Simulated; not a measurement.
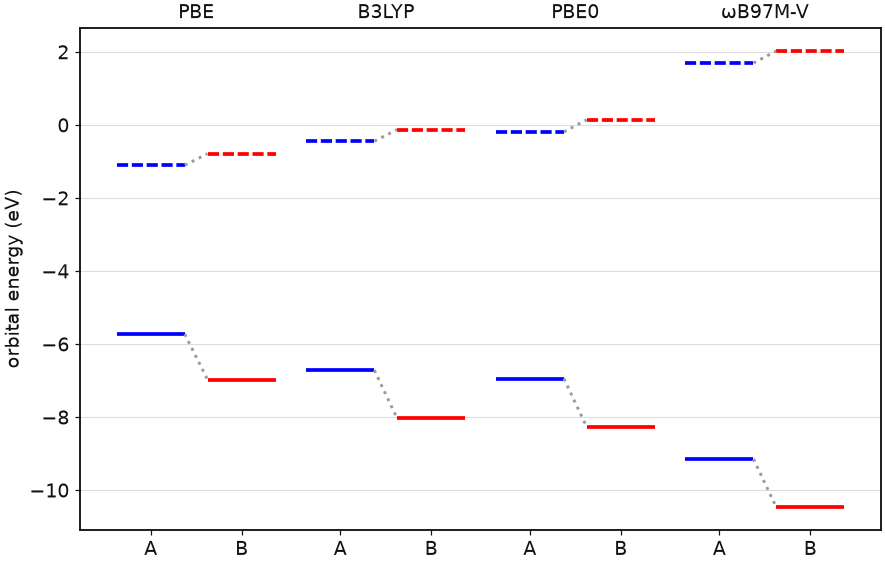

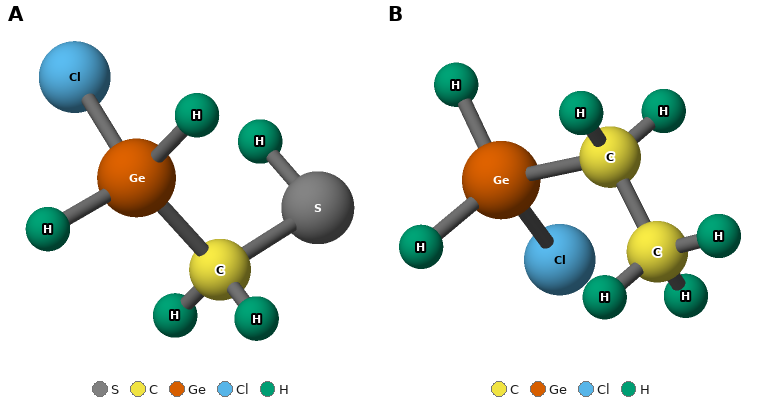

One change: A, CH₅ClGeS (SMILES S[CH2][GeH2][Cl]), becomes B, C₂H₇ClGe (SMILES C[CH2][GeH2][Cl]). SH on C is replaced by CH₃. HOMO (solid) and LUMO (dashed) computed in def2-TZVPP at PBE0-D4/def2-TZVP geometries, both minima by their frequencies, gas phase. Empty levels above zero depend strongly on the basis.

What does the change do to HOMO and LUMO?

PBE: the HOMO falls by 1.25 eV, the LUMO rises by 0.32 eV, and the separation goes from 4.62 to 6.19 eV. B3LYP: the HOMO falls by 1.32 eV, the LUMO rises by 0.32 eV, and the separation goes from 6.27 to 7.91 eV. PBE0: the HOMO falls by 1.32 eV, the LUMO rises by 0.33 eV, and the separation goes from 6.76 to 8.41 eV. ωB97M-V: the HOMO falls by 1.32 eV, the LUMO rises by 0.33 eV, and the separation goes from 10.84 to 12.49 eV.

Do the functionals agree on the effect?

They agree on the direction for both levels; the HOMO shift lies between −1.32 and −1.25 eV and the LUMO shift between 0.32 and 0.33 eV, while the separations themselves differ by up to 6.3 eV between functionals.

Note: one conformer of each flexible molecule.
